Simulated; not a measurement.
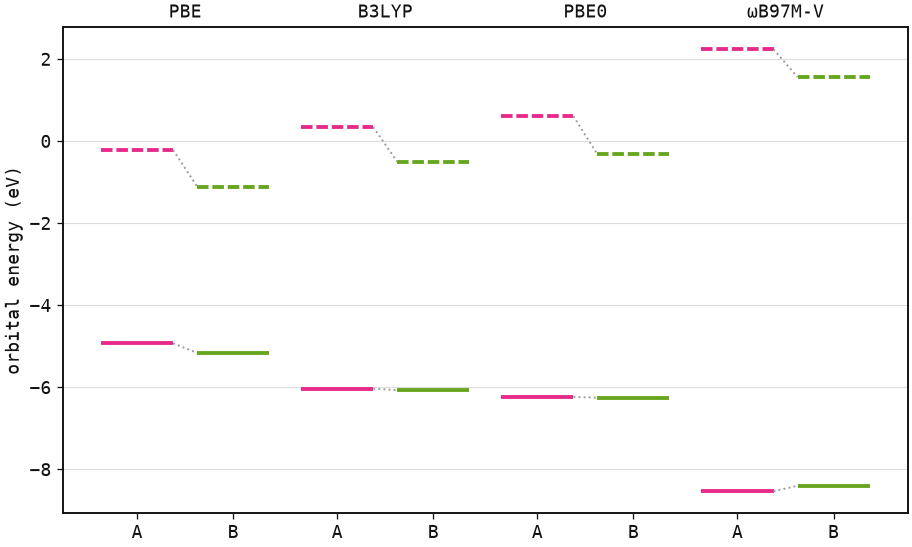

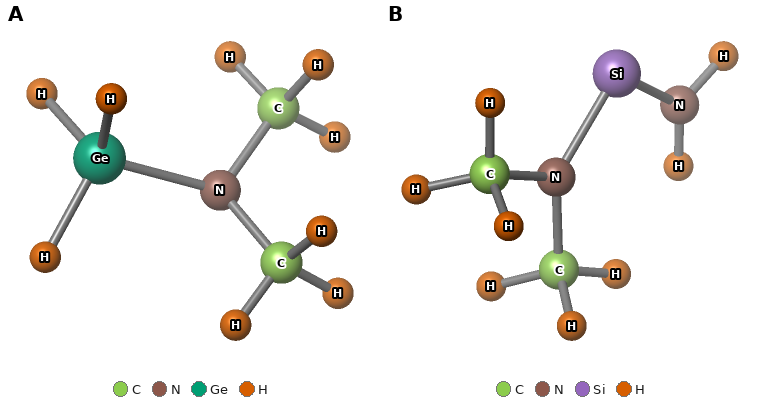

One change: A, C₂H₉GeN (SMILES C[N](C)[GeH3]), becomes B, C₂H₈N₂Si (SMILES CN(C)[Si]N). GeH₃ on N is replaced by SiNH₂ (bound through Si). HOMO (solid) and LUMO (dashed) computed in def2-TZVPP at PBE0-D4/def2-TZVP geometries, both minima by their frequencies, gas phase. Empty levels above zero depend strongly on the basis.

What does the change do to HOMO and LUMO?

PBE: the HOMO falls by 0.24 eV, the LUMO falls by 0.89 eV, and the separation goes from 4.71 to 4.06 eV. B3LYP: the HOMO falls by 0.04 eV, the LUMO falls by 0.85 eV, and the separation goes from 6.38 to 5.57 eV. PBE0: the HOMO hardly moves, the LUMO falls by 0.93 eV, and the separation goes from 6.84 to 5.93 eV. ωB97M-V: the HOMO rises by 0.13 eV, the LUMO falls by 0.68 eV, and the separation goes from 10.77 to 9.96 eV.

Do the functionals agree on the effect?

Not on every direction; the HOMO shift lies between −0.24 and 0.13 eV and the LUMO shift between −0.93 and −0.68 eV, while the separations themselves differ by up to 6.1 eV between functionals.

Note: one conformer of each flexible molecule.
